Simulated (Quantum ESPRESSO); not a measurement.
# Electron bands of SrBr₂

A single layer of SrBr₂ with a hexagonal cell, 3.1 Å from its lowest to its highest nuclei; a = 4.601 Å in the plane. The bands below were calculated in Quantum ESPRESSO with the PBE functional (a plane-wave cutoff of 762 eV). Dots are the computed points. Zero is the top of the valence band.

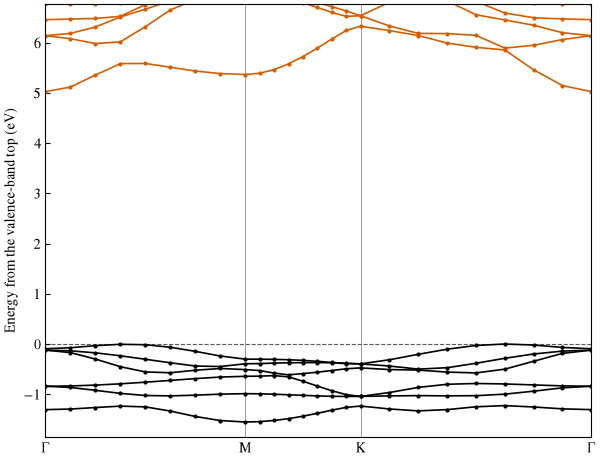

On the lines shown, the highest filled state is between Γ and K (about 38 % of the way from Γ), the lowest empty one at Γ. The gap between them is 5.03 eV and indirect; the smallest vertical gap is 5.12 eV, at Γ. Another maximum, between Γ and M (about 38 % of the way from Γ), lies only 6 meV lower. The top valence bands (5 of them) reach down to −1.0 eV. A gap of 0.2 eV parts them from the next set. Gaps from PBE tend to fall short of measured ones, often by a third or more. Spin–orbit coupling isn't included.

| point | highest filled (eV) | lowest empty (eV) | difference (eV) |
| --- | --- | --- | --- |
| Γ | −0.09 | 5.03 | 5.12 |
| M | −0.30 | 5.37 | 5.67 |
| K | −0.40 | 6.33 | 6.72 |

Wall times in the study that this comes from, which may hold more runs than are used here (Quantum ESPRESSO's pw.x, PBE, SrBr2, 3 atoms, cutoff 56 Ry), all on 4 MPI ranks of Arm Neoverse V2, shared host:

| run | k-mesh | wall time |
| --- | --- | --- |
| SCF | 9×9×1 | 13 s |
| bands at fixed density | – | 12 s |

Each time is that of one step. Some steps read the files of earlier runs, which need not all be listed here.

[This study's Quantum ESPRESSO runs used version 7.5.]
